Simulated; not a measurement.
# HgO3: a trial structure relaxed, part 3 of 4

Where does HgO3 go from the start given, Ni3Sn (D0_19) type (P6_3/mmc, No. 194)?

DFT PBE, scalar-relativistic, plane waves, PAW. Earlier steps stand in the parts before.

## 4. Full relaxation

Input file input.yaml:

```yaml
crystal:
  lattice:
    - [4.423329465, 0.0, 0.0]
    - [-2.2116647325, 3.830715686, 0.0]
    - [0.0, 0.0, 6.0722614206]
  atoms:
    - { symbol: Hg, position: [0.3333333333, 0.6666666667, 0.25] }
    - { symbol: Hg, position: [0.6666666667, 0.3333333333, 0.75] }
    - { symbol: O, position: [0.8309763735, 0.661952747, 0.25] }
    - { symbol: O, position: [0.1690236265, 0.8309763735, 0.75] }
    - { symbol: O, position: [0.338047253, 0.1690236265, 0.25] }
    - { symbol: O, position: [0.1690236265, 0.338047253, 0.75] }
    - { symbol: O, position: [0.8309763735, 0.1690236265, 0.25] }
    - { symbol: O, position: [0.661952747, 0.8309763735, 0.75] }
basis:
  ecutwfc: 420
kpoints:
  mp_grid: { grid: [12, 12, 6] }
hamiltonian:
  xc: pbe
scf:
  occupations: { method: gaussian, width: 0.1 }
output:
  forces: true
  stress: true
  eigenvalues: true
relax:
  adjacent_minimum: "off"
  f_tol: 0.01
  max_steps: 80
  cell: { stress_tol: 0.05 }
```

Launch:

```sh
$ dft run input.yaml --threads 1 --pin off --max-ram 2560MiB --backend cpu --events-out ev --progress --plain --runs-dir out
```

What it wrote:

```text
Warning: RAYON_NUM_THREADS=1 ignored (pool sized by the plan → 1); use --threads N
Engine: dft, aarch64-unknown-linux-gnu
Pseudopotentials: kind: paw
Pseudopotential: Hg, paw, valence charge 20, recommended cutoff 420 eV (normal), Hg.paw
Pseudopotential: O, paw, valence charge 6, recommended cutoff 420 eV (normal), O.paw
Functional definition: PBE
  parameter kappa = 0.804
  parameter beta = 0.06672455060314922
  exchange = pbe_x(kappa = kappa, mu = beta*pi^2/3)
  correlation = pbe_c(beta = beta)
Crystal: 8 atoms, lattice volume = 102.892 Å³
Basis set: ecut = 420 eV, 2055 PW (Γ), exchange–correlation on 60×60×90 points (8 copies of the dense FFT grid, shifted against one another)
Bands: 46, of which v1, the nominal top of the filled ones, is band 38 counted from 1 (37 counted from 0)
Symmetry: 24 space group operations
Space group: P63/mmc (ITA 194), of the structure as read, at distance tolerance 4.7e-5 Å
k-points: 76 of 864
Non-local potential: Hg, projectors of the file, l = 0: 3, l = 1: 2, l = 2: 2, l = 3: 1
Non-local potential: O, projectors of the file, l = 0: 2, l = 1: 2, l = 2: 1
PAW form: soft (Blöchl's): semilocal exchange-correlation on the pseudo side does not see the compensation charge
PAW one-centre angular grid: Hg, 590 points (default); XC on 64 Gauss nodes
PAW one-centre angular grid: O, 110 points (default); XC on 64 Gauss nodes
Initial density: superposition of atomic densities (neutral atoms: chi_scale 0, normalization atom), corrected by the library's trained network
Initial wavefunctions: pseudopotential atomic-orbital guess
Functional: x = pbe(κ = 0.804, μ = 0.2195149727645171), c = pbe(β = 0.06672455060314922)
SCF iter   1: F=—  HF=-31007.643458 eV  |F-HF|=—  |Δ(HF+E_count)|=         —  Δρ=1.76e-2  dr2=2.39e-1  ethr=1.77e-3  ⟨swp⟩=5.9  Hψ=12455  notcnv=0
preconditioner: auto → LDOS  [metal: Δε(μ)=0.054 eV  Ē_g=9.864 eV  σ=0.100 eV  W_gap=0.29  n_scr=22 (ndim 8)  ℏωp=28.4 eV  f_vac=0.037  D(μ)=3.21/eV (n_scr^D=22)  β→1.0]
SCF iter   2: F=—  HF=-31007.581480 eV  |F-HF|=—  |Δ(HF+E_count)|=   6.20e-2  Δρ=5.77e-3  dr2=8.57e-3  ethr=3.14e-4  ⟨swp⟩=2.2  Hψ=6153  notcnv=0  defer=137
SCF iter   3: F=—  HF=-31007.580592 eV  |F-HF|=—  |Δ(HF+E_count)|=   8.88e-4  Δρ=7.39e-4  dr2=5.57e-4  ethr=1.13e-5  ⟨swp⟩=2.1  Hψ=5658  notcnv=0  defer=137
SCF iter   4: F=—  HF=-31007.580511 eV  |F-HF|=—  |Δ(HF+E_count)|=   8.06e-5  Δρ=2.35e-4  dr2=3.85e-5  ethr=7.33e-7  ⟨swp⟩=2.1  Hψ=5607  notcnv=0  defer=137
SCF iter   5: F=—  HF=-31007.580556 eV  |F-HF|=—  |Δ(HF+E_count)|=   4.52e-5  Δρ=4.87e-5  dr2=1.53e-6  ethr=5.07e-8  ⟨swp⟩=2.0  Hψ=6100  notcnv=0  defer=137
SCF iter   6: F=-31007.580556 eV  HF=-31007.580556 eV  |F-HF|=1.47e-8  |Δ(HF+E_count)|=   1.39e-7  Δρ=9.04e-6  dr2=4.38e-8  ethr=1.32e-10  ⟨swp⟩=9.1  Hψ=14871  notcnv=0
SCF 1 converged in 6 iterations: F = -31007.580556 eV  dr2 = 4.38e-8
relax step   1: F+E_penalty+E_count = -31007.58055631 eV  Δ(F+E_penalty+E_count) = +0.000e0 eV  max|allowed force component| = 1.129e-2 eV/Å  Δτ_max = 0.0000 Å  P = -0.154 GPa  Ω = 102.892 Å³  (6 SCF iters, dr2 threshold 1.00e-7 eV, accepted)
Crystal: 8 atoms, lattice volume = 103.230 Å³
Basis set: ecut = 420 eV, 2067 PW (Γ), exchange–correlation on 60×60×90 points (8 copies of the dense FFT grid, shifted against one another)
Initial density: handed on by an earlier stage of this run
Initial wavefunctions: those handed on with the density
iter 1 solved again at ethr=9.66e-7 eV; its pass at ethr=3.10e-3 eV (dr2=7.34e-4 eV) is discarded
SCF iter   1: F=—  HF=-31007.579496 eV  |F-HF|=—  |Δ(HF+E_count)|=         —  Δρ=9.31e-4  dr2=6.16e-4  ethr=9.66e-7  ⟨swp⟩=2.5  Hψ=14632  notcnv=0
preconditioner: auto → LDOS  [metal: Δε(μ)=0.003 eV  Ē_g=9.900 eV  σ=0.100 eV  W_gap=0.02  n_scr=22 (ndim 8)  ℏωp=28.3 eV  f_vac=0.039  D(μ)=3.13/eV (n_scr^D=22)  β→1.0]
SCF iter   2: F=—  HF=-31007.579393 eV  |F-HF|=—  |Δ(HF+E_count)|=   1.03e-4  Δρ=4.17e-4  dr2=1.08e-4  ethr=8.10e-7  ⟨swp⟩=2.0  Hψ=5787  notcnv=0
SCF iter   3: F=—  HF=-31007.579406 eV  |F-HF|=—  |Δ(HF+E_count)|=   1.29e-5  Δρ=1.21e-4  dr2=9.82e-6  ethr=1.42e-7  ⟨swp⟩=2.0  Hψ=5787  notcnv=0
SCF iter   4: F=—  HF=-31007.579403 eV  |F-HF|=—  |Δ(HF+E_count)|=   2.84e-6  Δρ=2.67e-5  dr2=7.10e-7  ethr=1.29e-8  ⟨swp⟩=2.1  Hψ=5676  notcnv=0
SCF iter   5: F=-31007.579403 eV  HF=-31007.579403 eV  |F-HF|=7.79e-10  |Δ(HF+E_count)|=   1.32e-7  Δρ=3.86e-6  dr2=7.39e-9  ethr=3.17e-10  ⟨swp⟩=4.9  Hψ=12411  notcnv=0
SCF 2 converged in 5 iterations: F = -31007.579403 eV  dr2 = 7.39e-9
relax step   2: F+E_penalty+E_count = -31007.57940277 eV  Δ(F+E_penalty+E_count) = +1.154e-3 eV  max|allowed force component| = 1.240e-2 eV/Å  Δτ_max = 0.0006 Å  P = -0.111 GPa  Ω = 103.230 Å³  energy of the carried Pulay correction = -1.577e-3 eV  (5 SCF iters, dr2 threshold 2.41e-7 eV, accepted)
Crystal: 8 atoms, lattice volume = 103.123 Å³
iter 1 solved again at ethr=1.30e-7 eV; its pass at ethr=3.10e-3 eV (dr2=9.92e-5 eV) is discarded
SCF iter   1: F=—  HF=-31007.579968 eV  |F-HF|=—  |Δ(HF+E_count)|=         —  Δρ=5.63e-4  dr2=8.09e-5  ethr=1.30e-7  ⟨swp⟩=2.0  Hψ=14285  notcnv=0
preconditioner: auto → LDOS  [metal: Δε(μ)=0.003 eV  Ē_g=9.910 eV  σ=0.100 eV  W_gap=0.02  n_scr=22 (ndim 8)  ℏωp=28.3 eV  f_vac=0.039  D(μ)=3.11/eV (n_scr^D=22)  β→1.0]
SCF iter   2: F=—  HF=-31007.580020 eV  |F-HF|=—  |Δ(HF+E_count)|=   5.21e-5  Δρ=1.18e-4  dr2=7.98e-6  ethr=1.06e-7  ⟨swp⟩=2.0  Hψ=5787  notcnv=0
SCF iter   3: F=—  HF=-31007.580016 eV  |F-HF|=—  |Δ(HF+E_count)|=   4.48e-6  Δρ=4.52e-5  dr2=1.35e-6  ethr=1.05e-8  ⟨swp⟩=2.0  Hψ=5787  notcnv=0
SCF iter   4: F=—  HF=-31007.580015 eV  |F-HF|=—  |Δ(HF+E_count)|=   4.76e-7  Δρ=9.96e-6  dr2=7.15e-8  ethr=1.78e-9  ⟨swp⟩=2.0  Hψ=5335  notcnv=0
SCF iter   5: F=-31007.580015 eV  HF=-31007.580015 eV  |F-HF|=1.64e-9  |Δ(HF+E_count)|=   1.95e-8  Δρ=2.04e-6  dr2=2.47e-9  ethr=8.52e-11  ⟨swp⟩=4.0  Hψ=10671  notcnv=0
SCF 3 converged in 5 iterations: F = -31007.580015 eV  dr2 = 2.47e-9
relax step   3: F+E_penalty+E_count = -31007.58001524 eV  Δ(F+E_penalty+E_count) = -6.125e-4 eV  max|allowed force component| = 6.387e-3 eV/Å  Δτ_max = 0.0016 Å  P = +0.073 GPa  Ω = 103.123 Å³  energy of the carried Pulay correction = -1.079e-3 eV  (5 SCF iters, dr2 threshold 6.47e-8 eV, accepted)
[... 8 lines left out ...]
relax step   4: F+E_penalty+E_count = -31007.57967848 eV  Δ(F+E_penalty+E_count) = +3.368e-4 eV  max|allowed force component| = 4.439e-4 eV/Å  Δτ_max = 0.0013 Å  P = -0.006 GPa  Ω = 103.202 Å³  energy of the carried Pulay correction = -1.450e-3 eV  (4 SCF iters, dr2 threshold 2.54e-8 eV, accepted)
[... 8 lines left out ...]
relax step   5: F+E_penalty+E_count = -31007.58208732 eV  Δ(F+E_penalty+E_count) = -2.409e-3 eV  max|allowed force component| = 4.427e-4 eV/Å  Δτ_max = 0.0000 Å  P = +0.031 GPa  Ω = 103.202 Å³  stress off target by 2.91e-1 GPa  SCF on the basis re-selected at this cell (its energy is not comparable with the rows above)  (5 SCF iters)
[... 11 lines left out ...]
relax step   6: F+E_penalty+E_count = -31007.57898245 eV  Δ(F+E_penalty+E_count) = +3.105e-3 eV  max|allowed force component| = 2.731e-4 eV/Å  Δτ_max = 0.0010 Å  P = +0.049 GPa  Ω = 103.808 Å³  energy of the carried Pulay correction = -3.901e-3 eV  (5 SCF iters, dr2 threshold 2.12e-7 eV, accepted)
[... 8 lines left out ...]
relax step   7: F+E_penalty+E_count = -31007.58304824 eV  Δ(F+E_penalty+E_count) = -4.066e-3 eV  max|allowed force component| = 2.578e-4 eV/Å  Δτ_max = 0.0000 Å  P = +0.075 GPa  Ω = 103.808 Å³  stress off target by 1.46e-1 GPa  SCF on the basis re-selected at this cell (its energy is not comparable with the rows above)  (5 SCF iters)
[... 11 lines left out ...]
relax step   8: F+E_penalty+E_count = -31007.58054746 eV  Δ(F+E_penalty+E_count) = +2.501e-3 eV  max|allowed force component| = 8.735e-5 eV/Å  Δτ_max = 0.0003 Å  P = -0.010 GPa  Ω = 104.257 Å³  energy of the carried Pulay correction = -2.700e-3 eV  (5 SCF iters, dr2 threshold 5.32e-8 eV, accepted)
iter 1 solved again at ethr=2.50e-7 eV; its pass at ethr=3.10e-3 eV (dr2=1.90e-4 eV) is discarded
SCF iter   1: F=—  HF=-31007.582350 eV  |F-HF|=—  |Δ(HF+E_count)|=         —  Δρ=2.31e-4  dr2=1.70e-6  ethr=2.50e-7  ⟨swp⟩=3.0  Hψ=21332  notcnv=0
preconditioner: auto → LDOS  [metal: Δε(μ)=0.019 eV  Ē_g=9.894 eV  σ=0.100 eV  W_gap=0.11  n_scr=22 (ndim 8)  ℏωp=28.2 eV  f_vac=0.051  D(μ)=3.10/eV (n_scr^D=22)  β→1.0]
SCF iter   2: F=—  HF=-31007.583291 eV  |F-HF|=—  |Δ(HF+E_count)|=   9.41e-4  Δρ=1.97e-5  dr2=2.31e-7  ethr=2.24e-9  ⟨swp⟩=2.0  Hψ=5788  notcnv=0
SCF iter   3: F=—  HF=-31007.583291 eV  |F-HF|=—  |Δ(HF+E_count)|=   1.05e-7  Δρ=8.06e-6  dr2=4.02e-8  ethr=3.03e-10  ⟨swp⟩=2.0  Hψ=5787  notcnv=0
SCF iter   4: F=—  HF=-31007.583291 eV  |F-HF|=—  |Δ(HF+E_count)|=   3.51e-8  Δρ=1.36e-6  dr2=8.22e-10  ethr=5.29e-11  ⟨swp⟩=2.3  Hψ=6133  notcnv=0
SCF iter   5: F=-31007.583291 eV  HF=-31007.583291 eV  |F-HF|=2.91e-11  |Δ(HF+E_count)|=   1.37e-9  Δρ=2.13e-7  dr2=2.81e-11  ethr=1.00e-12  ⟨swp⟩=5.0  Hψ=12321  notcnv=0
SCF 9 converged in 5 iterations: F = -31007.583291 eV  dr2 = 2.81e-11
relax step   9: F+E_penalty+E_count = -31007.58329074 eV  Δ(F+E_penalty+E_count) = -2.743e-3 eV  max|allowed force component| = 1.071e-4 eV/Å  Δτ_max = 0.0000 Å  P = +0.004 GPa  Ω = 104.257 Å³  stress off target by 4.89e-2 GPa  SCF on the basis re-selected at this cell (its energy is not comparable with the rows above)  (5 SCF iters)
basis re-selected at this cell: Δ(F+E_penalty+E_count) = -2.743e-3 eV, ΔP = +0.014 GPa vs the last step (what re-selecting the basis moved, of the pressure what is left beyond the Pulay correction that the steps carried, after the strain that the cell walked since its last selection, with what the two solves' SCF thresholds leave and, on support functions, any second-order correction that the steps lacked; it is no measure of the basis error at this ecutwfc). This SCF's stress stands 4.89e-2 GPa from its target on what of the cell is left free (relax.cell.stress_tol is 5.00e-2 GPa) and its largest allowed force component is 1.07e-4 eV/Å (relax.f_tol is 1.00e-2 eV/Å): within both
SCF converged after 5 iterations
Free energy (F): -31007.583291 eV
Harris-Foulkes:  -31007.583291 eV  (|F-HF|=2.91e-11)
Internal energy: -31007.567801 eV  (E = F + TS)
E sigma→0 (E₀):  -31007.575546 eV
Entropy (-TS):   -0.015490 eV (-1.936 meV/atom)
Fermi energy:    7.660715 eV
--- Per-component energies (eV) ---
  E_band       = -1033.641461
  E_kinetic    = 2216.494432
  E_local      = -7781.075340  (includes V_loc(G=0)·N_el)
  E_nonlocal   = 439.689568
  E_hartree    = 3120.401957
  E_xc         = -870.118022
  E_vxc        = -1071.595501  (∫ρ·V_xc dr)
  E_paw        = -20824.833998  (= ΣΔE_a)
  E_vpaw       = -1077.972419  (= ΣTr[D̂ρ^β])
  E_aug_tail   = 0.014404  (compensation charges beyond the density's cutoff)
  E_ewald      = -7308.140802
  E_smearing   = -0.015490  (= −TS)
  E_closure    = 0.000000  (closes the sum)
  Σ components = -31007.583291   (vs F -31007.583291, Δ=0.00e0)
--- Forces (eV/Å), atoms counted from 1 ---
  atom   1  Hg     0.00000000     0.00000000    -0.00000000
  atom   2  Hg    -0.00000000     0.00000000     0.00000000
  atom   3  O     -0.00000000     0.00010710    -0.00000000
  atom   4  O     -0.00009275     0.00005355    -0.00000000
  atom   5  O     -0.00009275    -0.00005355     0.00000000
  atom   6  O      0.00000000    -0.00010710     0.00000000
  atom   7  O      0.00009275    -0.00005355     0.00000000
  atom   8  O      0.00009275     0.00005355    -0.00000000
  max |Σ_I F_I| component: 1.62e-17 eV/Å
--- Stress (GPa, compression-positive) ---
       -0.018586      -0.000000       0.000000
       -0.000000      -0.018586      -0.000000
        0.000000      -0.000000       0.048907
  P = ⅓ Tr σ = 0.0039 GPa (0.039 kbar)
--- Band table (eV; the first three rows and the last of 76) ---
  k-point 0: bands = ["-106.7254", "-106.7254", "-55.2674", "-55.2674", "-55.2672", "-55.2672", "-55.0142", "-55.0133", "-11.6143", "-11.3899", "-8.7000", "-8.7000", "-8.6326", "-8.6326", "1.5679", "1.5679", "1.6291", "1.7513", "1.7513", "1.9639", "2.1755", "2.1937", "2.1937", "2.2215", "2.2215", "2.2922", "2.5224", "2.5224", "2.6722", "2.6722", "3.3424", "5.4377", "6.7019", "6.7019", "7.1205", "7.1232", "7.1232", "7.1793", "8.1562", "8.9244", "8.9244", "8.9419", "8.9419", "9.3531", "14.9119", "17.6867"]
  k-point 1: bands = ["-106.7254", "-106.7254", "-55.2674", "-55.2674", "-55.2672", "-55.2672", "-55.0142", "-55.0133", "-11.5995", "-11.4051", "-8.6956", "-8.6956", "-8.6372", "-8.6372", "1.5803", "1.5803", "1.6550", "1.7394", "1.7394", "1.9438", "2.1513", "2.1960", "2.1960", "2.2198", "2.2198", "2.2238", "2.5326", "2.5326", "2.6630", "2.6630", "3.5169", "5.2731", "6.7268", "6.7268", "7.0919", "7.0919", "7.1252", "7.1756", "8.3286", "8.9260", "8.9260", "8.9412", "8.9412", "9.3328", "14.9313", "16.8597"]
  k-point 2: bands = ["-106.7254", "-106.7254", "-55.2674", "-55.2674", "-55.2672", "-55.2672", "-55.0140", "-55.0135", "-11.5589", "-11.4467", "-8.6835", "-8.6835", "-8.6498", "-8.6498", "1.6143", "1.6143", "1.7064", "1.7064", "1.7257", "1.8942", "2.0983", "2.1139", "2.2017", "2.2017", "2.2152", "2.2152", "2.5605", "2.5605", "2.6365", "2.6365", "3.9182", "4.8814", "6.7978", "6.7978", "7.0085", "7.0085", "7.1359", "7.1651", "8.6997", "8.9292", "8.9292", "8.9375", "8.9375", "9.2479", "15.0166", "15.8889"]
  k-point 75: bands = ["-106.7254", "-106.7254", "-55.2675", "-55.2675", "-55.2675", "-55.2675", "-55.0137", "-55.0137", "-10.1523", "-10.1523", "-9.9426", "-9.9426", "-8.6845", "-8.6845", "0.0459", "0.0459", "0.1434", "0.1434", "0.4510", "0.4510", "1.2896", "1.2896", "1.3895", "1.3895", "2.9720", "2.9720", "5.2321", "5.2321", "5.4753", "5.4753", "6.3029", "6.3029", "6.3374", "6.3374", "6.6621", "6.6621", "7.3573", "7.3573", "7.4596", "7.4596", "8.0326", "8.0326", "13.2403", "13.2403", "14.0075", "14.0075"]
--- Relaxed structure (6 steps of the walk, 6 accepted, 3 SCFs on fresh bases) ---
  F+E_penalty+E_count = -31007.58329074 eV   max|allowed force component| = 1.071e-4 eV/Å   (the final SCF, on the basis selected at the relaxed cell)
  cell:  # Å, volume = 104.2569 Å³
    - [4.415917911877308, -3.5773157608376054e-33, -1.8180111860265226e-33]
    - [-2.207958955938654, 3.824297092712481, 1.0631235742451288e-18]
    - [-2.495730710198308e-33, 1.6852110139140622e-18, 6.17351004618665]
  atoms:
    - { symbol: Hg, position: [0.3333333333333333, 0.6666666666666666, 0.25] }
    - { symbol: Hg, position: [0.6666666666666666, 0.3333333333333333, 0.75] }
    - { symbol: O, position: [0.8315968838842702, 0.6631937677685402, 0.25] }
    - { symbol: O, position: [0.1684031161157298, 0.8315968838842703, 0.75] }
    - { symbol: O, position: [0.3368062322314595, 0.1684031161157297, 0.25] }
    - { symbol: O, position: [0.1684031161157297, 0.3368062322314594, 0.75] }
    - { symbol: O, position: [0.8315968838842703, 0.1684031161157297, 0.25] }
    - { symbol: O, position: [0.6631937677685404, 0.8315968838842703, 0.75] }
```

Run time: 3.5 min. Hardware: 1 thread of Arm Neoverse V1, shared host; peak memory 0.53 GiB.

Relaxation path:

| step | E - E(step 1) (eV/cell) | largest force component (eV/Å) | pressure (GPa) | volume (Å³) |
| --- | --- | --- | --- | --- |
| 1 | 0.0000 | 0.0113 | -0.15 | 102.89 |
| 2 | 0.0012 | 0.0124 | -0.11 | 103.23 |
| 3 | 0.0005 | 0.0064 | 0.07 | 103.12 |
| 4 | 0.0009 | 0.0004 | -0.01 | 103.20 |
| 5 | -0.0015 | 0.0004 | 0.03 | 103.20 |
| 6 | 0.0016 | 0.0003 | 0.05 | 103.81 |
| 7 | -0.0025 | 0.0003 | 0.07 | 103.81 |
| 8 | 0.0000 | 0.0001 | -0.01 | 104.26 |
| 9 | -0.0027 | 0.0001 | 0.00 | 104.26 |

Step 1 is the start. Steps 5, 7, 9 each repeat the geometry before them on a plane-wave basis chosen anew, so the energy can jump there without any move. The walk judges its steps with a correction for the finite basis (Pulay term) that this column leaves out, so accepted steps can climb here and lower ones be refused.

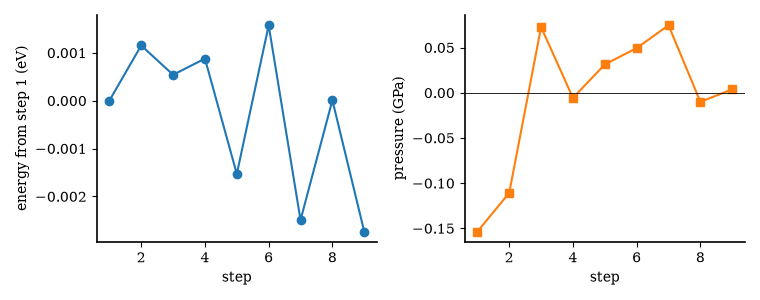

Energy and pressure along the relaxation.

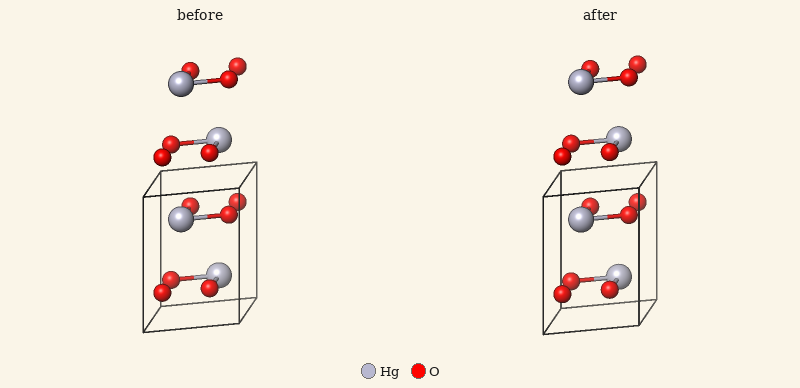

Before and after, at one scale.

|  | before | after | change |
| --- | --- | --- | --- |
| a (Å) | 4.423 | 4.416 | -0.2 % |
| b (Å) | 4.423 | 4.416 | -0.2 % |
| c (Å) | 6.072 | 6.174 | +1.7 % |
| volume (Å³/atom) | 12.86 | 13.03 | +1.3 % |
| shortest distance (Å) | 2.180 | 2.185 | +0.2 % |
| space group (0.01 Å) | P6_3/mmc | P6_3/mmc | same |

Forces and stress were held to the start's 24 operations: a distortion of lower symmetry was not tested.

## 5. A run with other settings

Input file input.yaml:

```yaml
crystal:
  lattice:
    - [4.4159179119, 0.0, 0.0]
    - [-2.2079589559, 3.8242970927, 0.0]
    - [0.0, 0.0, 6.1735100462]
  atoms:
    - { symbol: Hg, position: [0.3333333333, 0.6666666667, 0.25] }
    - { symbol: Hg, position: [0.6666666667, 0.3333333333, 0.75] }
    - { symbol: O, position: [0.8315968839, 0.6631937678, 0.25] }
    - { symbol: O, position: [0.1684031161, 0.8315968839, 0.75] }
    - { symbol: O, position: [0.3368062322, 0.1684031161, 0.25] }
    - { symbol: O, position: [0.1684031161, 0.3368062322, 0.75] }
    - { symbol: O, position: [0.8315968839, 0.1684031161, 0.25] }
    - { symbol: O, position: [0.6631937678, 0.8315968839, 0.75] }
basis:
  ecutwfc: 420
kpoints:
  mp_grid: { grid: [12, 12, 6], kspacing: 0.3 }
hamiltonian:
  xc: pbe
scf:
  occupations: { method: gaussian, width: 0.1 }
  max_iter: 80
output:
  forces: true
  eigenvalues: true
  stress: true
```

Launch:

```sh
$ dft run input.yaml --threads 1 --pin off --max-ram 2560MiB --backend cpu --events-out ev --progress --plain --runs-dir out
```

What it wrote:

```text
Error: invalid value for `kpoints.mp_grid.kspacing`: mutually exclusive with `grid` — set one or the other
```

It took 0.06 s on 1 thread of Arm Neoverse V1, shared host; peak memory 0.072 GiB.

## 6. Diagnosis

The run ended at the input check. The line that matters: «invalid value for `kpoints.mp_grid.kspacing`: mutually exclusive with `grid` — set one or the other»

The suspect setting: kpoints.mp_grid.kspacing is 0.3. No mesh follows from the k-point block as it stands.

Fix: delete kpoints.mp_grid.kspacing.

## 7. Reference for the rattle test

Input file input.yaml:

```yaml
crystal:
  lattice:
    - [4.4159179119, 0.0, 0.0]
    - [-2.2079589559, 3.8242970927, 0.0]
    - [0.0, 0.0, 6.1735100462]
  atoms:
    - { symbol: Hg, position: [0.3333333333, 0.6666666667, 0.25] }
    - { symbol: Hg, position: [0.6666666667, 0.3333333333, 0.75] }
    - { symbol: O, position: [0.8315968839, 0.6631937678, 0.25] }
    - { symbol: O, position: [0.1684031161, 0.8315968839, 0.75] }
    - { symbol: O, position: [0.3368062322, 0.1684031161, 0.25] }
    - { symbol: O, position: [0.1684031161, 0.3368062322, 0.75] }
    - { symbol: O, position: [0.8315968839, 0.1684031161, 0.25] }
    - { symbol: O, position: [0.6631937678, 0.8315968839, 0.75] }
basis:
  ecutwfc: 420
kpoints:
  mp_grid: { grid: [6, 6, 4] }
hamiltonian:
  xc: pbe
scf:
  occupations: { method: gaussian, width: 0.1 }
output:
  forces: true
  stress: true
  eigenvalues: true
```

Launch:

```sh
$ dft run input.yaml --threads 1 --pin off --max-ram 2560MiB --backend cpu --events-out ev --progress --plain --runs-dir out
```

What it wrote, cut to the lines that bear on the results:

```text
Warning: RAYON_NUM_THREADS=1 ignored (pool sized by the plan → 1); use --threads N
[...]
[... 4 set-up lines as earlier in the session ...]
[...]
Crystal: 8 atoms, lattice volume = 104.257 Å³
[...]
  atom   5  O      0.00746533     0.00431011     0.00000000
  atom   6  O      0.00000000     0.00862022     0.00000000
  atom   7  O     -0.00746533     0.00431011     0.00000000
  atom   8  O     -0.00746533    -0.00431011     0.00000000
[...]
--- Stress (GPa, compression-positive) ---
        0.297555       0.000000       0.000000
        0.000000       0.297555       0.000000
        0.000000       0.000000       0.055621
  P = ⅓ Tr σ = 0.2169 GPa (2.169 kbar)
--- Band table (eV; the first three rows and the last of 21) ---
[...]
```

It took 7.2 s on 1 thread of Arm Neoverse V1, shared host; peak memory 0.38 GiB.

[end of part 3 of 4]
